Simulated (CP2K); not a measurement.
**C3H7B (SMILES C=CBC): BLYP-D3(BJ)/DZVP-MOLOPT-SR-GTH (core potential)**

Wanted: the energy of C3H7B. 

Program for the calculation: CP2K 2026.2.

## (1) Starting point

C3H7B: 11 atoms, total charge 0, spin state singlet. As SMILES, `C=CBC`. One bond was lengthened or shortened from a relaxed shape.

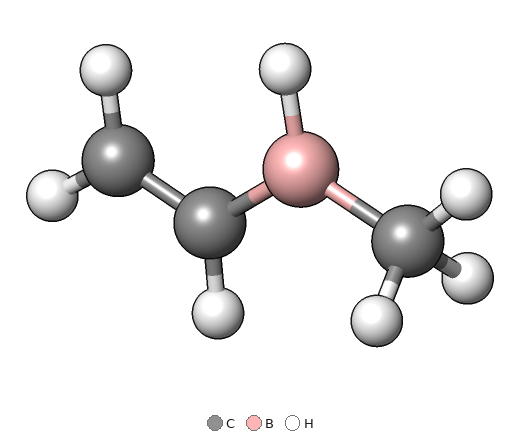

Viewed from a chosen angle; carbon grey, boron pink, hydrogen white.

## (2) A single-point energy at BLYP-D3(BJ)/DZVP-MOLOPT-SR-GTH (core potential)

File molecule.xyz:

```xyz
11

C     -1.765140     0.363114     1.124567
C     -0.896740    -0.158386     0.252067
B      0.602860     0.205914     0.303067
C      1.633060    -0.402586    -0.698533
H     -2.825640     0.124714     1.119267
H     -1.429740     1.059014     1.888767
H     -1.285040    -0.852486    -0.494033
H      0.940560     0.983914     1.156267
H      1.279900    -0.144300    -1.882900
H      2.664160    -0.074386    -0.567733
H      1.607760    -1.498486    -0.635733
```

File calc.inp:

```
&GLOBAL
  PROJECT calc
  RUN_TYPE ENERGY
  PRINT_LEVEL MEDIUM
&END GLOBAL

&FORCE_EVAL
  METHOD Quickstep
  &DFT
    BASIS_SET_FILE_NAME BASIS_MOLOPT
    POTENTIAL_FILE_NAME GTH_POTENTIALS
    &QS
      METHOD GPW
      EPS_DEFAULT 1.0E-10
    &END QS
    &MGRID
      CUTOFF 400
      REL_CUTOFF 50
      NGRIDS 4
    &END MGRID
    &POISSON
      PERIODIC NONE
      POISSON_SOLVER MULTIPOLE
    &END POISSON
    &SCF
      SCF_GUESS ATOMIC
      EPS_SCF 1.0E-06
      MAX_SCF 80
      ADDED_MOS 10
      &DIAGONALIZATION
        ALGORITHM STANDARD
      &END DIAGONALIZATION
      &MIXING
        METHOD PULAY_MIXING
        ALPHA 0.4
        NBUFFER 4
      &END MIXING
    &END SCF
    &XC
      &XC_FUNCTIONAL BLYP
      &END XC_FUNCTIONAL
      &VDW_POTENTIAL
        POTENTIAL_TYPE PAIR_POTENTIAL
        &PAIR_POTENTIAL
          TYPE DFTD3(BJ)
          PARAMETER_FILE_NAME dftd3.dat
          REFERENCE_FUNCTIONAL BLYP
          R_CUTOFF 15
        &END PAIR_POTENTIAL
      &END VDW_POTENTIAL
    &END XC
    &PRINT
      &MOMENTS
        PERIODIC F
        REFERENCE COM
        MAX_MOMENT 1
      &END MOMENTS
      &MO ON
        ENERGIES T
        OCCUPATION_NUMBERS T
        NDIGITS 6
        &EACH
          QS_SCF 0
        &END EACH
        ADD_LAST NUMERIC
      &END MO
      &HIRSHFELD OFF
      &END HIRSHFELD
    &END PRINT
  &END DFT
  &SUBSYS
    &CELL
      ABC 12.5 9.6 10.8
      PERIODIC NONE
    &END CELL
    &TOPOLOGY
      COORD_FILE_NAME molecule.xyz
      COORD_FILE_FORMAT XYZ
      &CENTER_COORDINATES
      &END CENTER_COORDINATES
    &END TOPOLOGY
    &KIND C
      BASIS_SET DZVP-MOLOPT-SR-GTH-q4
      POTENTIAL GTH-BLYP-q4
    &END KIND
    &KIND B
      BASIS_SET DZVP-MOLOPT-SR-GTH-q3
      POTENTIAL GTH-BLYP-q3
    &END KIND
    &KIND H
      BASIS_SET DZVP-MOLOPT-SR-GTH-q1
      POTENTIAL GTH-BLYP-q1
    &END KIND
  &END SUBSYS
&END FORCE_EVAL
```

On the command line:

```bash
$ OMP_NUM_THREADS=1 cp2k.psmp -i calc.inp > calc.out 2>&1
```

Log:

```text
CP2K| version string:                                       CP2K version 2026.2
[...]
 GLOBAL| Method name                                                        CP2K
[...]
 GLOBAL| Run type                                                         ENERGY
[...]
 DFT| Spin restricted Kohn-Sham (RKS) calculation                            RKS
 DFT| Multiplicity                                                             1
[...]
 DFT| Charge                                                                   0
[...]
 FUNCTIONAL| BECKE88:
 FUNCTIONAL| LYP:
[...]
 QS| Method:                                                                 GPW
[...]
 QS| Density cutoff [a.u.]:                                                200.0
[...]
 QS| Relative density cutoff [a.u.]:                                        25.0
[...]
                             - Atoms:                                         11
[...]
                             - Spherical basis functions:                     87
[...]
 Number of electrons:                                                         22
[...]
     1 NoMix/Diag. 0.40E+00    1.5     1.35685772       -22.6812144636 -2.27E+01
[...]
    20 Pulay/Diag. 0.40E+00    1.8     0.00000097       -23.9304039647  7.28E-06
  *** SCF run converged in    20 steps ***
[...]
  Overlap energy of the core charge distribution:               0.00000448574929
  Self energy of the core charge distribution:                -55.91313207979747
  Core Hamiltonian energy:                                     18.01001298735018
  Hartree energy:                                              22.63522606877578
  Exchange-correlation energy:                                 -8.64860994614093
  Dispersion energy:                                           -0.01390548068539
  Total energy:                                               -23.93040396474854
[...]
                     Mulliken Population Analysis
 #  Atom  Element  Kind  Atomic population                           Net charge
       1     C        1          4.069978                             -0.069978
       2     C        1          4.051610                             -0.051610
       3     B        2          2.952793                              0.047207
       4     C        1          4.349987                             -0.349987
       5     H        3          0.952448                              0.047552
       6     H        3          0.953725                              0.046275
       7     H        3          0.952020                              0.047980
       8     H        3          0.950433                              0.049567
       9     H        3          0.883655                              0.116345
      10     H        3          0.944063                              0.055937
      11     H        3          0.939290                              0.060710
 # Total charge                             22.000000                 -0.000000
[...]
  Dipole moment [Debye]
    X= -0.6702682E+00 Y= -0.2703204E+00 Z= -0.1225714E+00  Total=      0.7330460
 ENERGY| Total FORCE_EVAL ( QS ) energy [hartree]            -23.930403964748542
[...]
```

Run time: 38 s. Hardware: 1 thread of Arm Neoverse V1, shared host; peak memory 1.5 GiB.

## (3) Results

Level: BLYP-D3(BJ)/DZVP-MOLOPT-SR-GTH (core potential).

| quantity | value |
| --- | --- |
| total energy | -23.93040 Eh |
| dipole moment | 0.73 D |
| HOMO energy | -6.73 eV |
| LUMO energy | -2.15 eV |
| HOMO–LUMO gap | 4.57 eV |
| dispersion energy | -36.51 kJ/mol |
